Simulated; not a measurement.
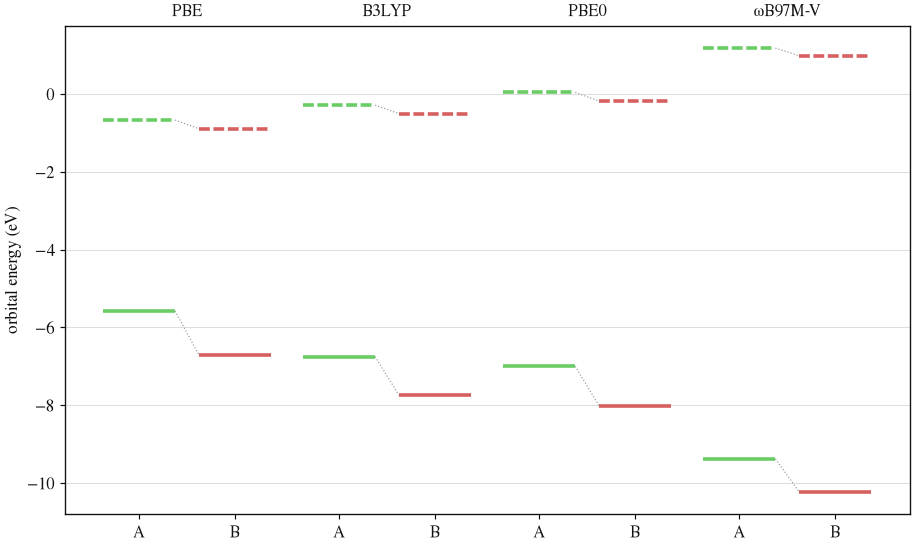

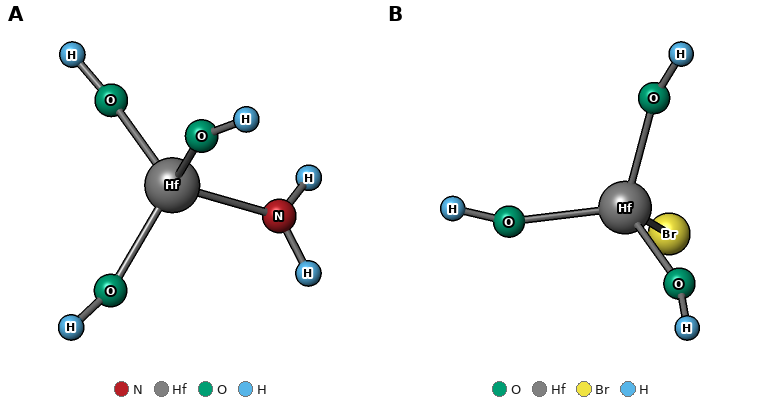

One change: A, HfNH₅O₃ (SMILES [NH2][Hf]([OH])([OH])[OH]), becomes B, HfH₃O₃Br (SMILES [OH][Hf]([OH])([OH])[Br]). NH₂ on Hf is replaced by Br. HOMO (solid) and LUMO (dashed) computed in def2-TZVPP at PBE0-D4/def2-TZVP geometries, both minima by their frequencies, gas phase. Empty levels above zero depend strongly on the basis.

What does the change do to HOMO and LUMO?

Answer. PBE: the HOMO falls by 1.13 eV, the LUMO falls by 0.23 eV, and the separation goes from 4.91 to 5.82 eV. B3LYP: the HOMO falls by 1.00 eV, the LUMO falls by 0.22 eV, and the separation goes from 6.46 to 7.24 eV. PBE0: the HOMO falls by 1.03 eV, the LUMO falls by 0.22 eV, and the separation goes from 7.04 to 7.84 eV. ωB97M-V: the HOMO falls by 0.86 eV, the LUMO falls by 0.20 eV, and the separation goes from 10.56 to 11.22 eV.

Do the functionals agree on the effect?

Answer. They agree on the direction for both levels; the HOMO shift lies between −1.13 and −0.86 eV and the LUMO shift between −0.23 and −0.20 eV, while the separations themselves differ by up to 5.6 eV between functionals.

Note: core potentials past krypton; spin-orbit coupling is left out, and with Hf it can shift these values.
